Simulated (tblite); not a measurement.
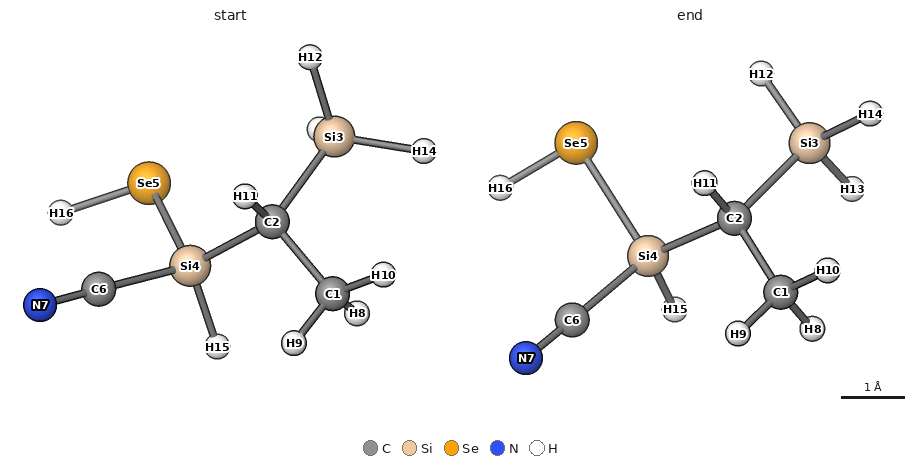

The structure of C3H9NSeSi2 before (left) and after (right) a relaxation, at one scale.

Style: ball-and-stick. Shown from a free direction.

Method: tblite 0.8.0, GFN2-xTB geometry optimisation, gas phase. 

Summarise the run.

After 158 geometry steps the energy has fallen by 12.9 kcal/mol. H13 moves most after the best rigid fit: 1.51 Å. By element the largest moves are H 1.51 Å, Se 1.07 Å, N 0.97 Å, C 0.58 Å, Si 0.34 Å. Among the contacts that change: Se5–H16 1.550 → 1.434 Å, C2–Si3 1.857 → 1.916 Å, C2–Si4 1.842 → 1.898 Å, Si4–Se5 2.239 → 2.295 Å. Among the angles between lasting bonds that change: Si4–Se5–H16 107.1° → 95.2°, C2–C1–H8 104.3° → 110.8°, C2–Si4–Se5 115.1° → 109.4°. Among other motions, groups turn about C2–Si3 by about 45°, C2–Si4 by about 40°.

The GFN2-xTB geometry optimisation behind this (16 atoms in its input) took 1.1 s on one thread of Arm Neoverse V2, with a peak memory of 0.18 GiB. The host was shared, so the time is rough.
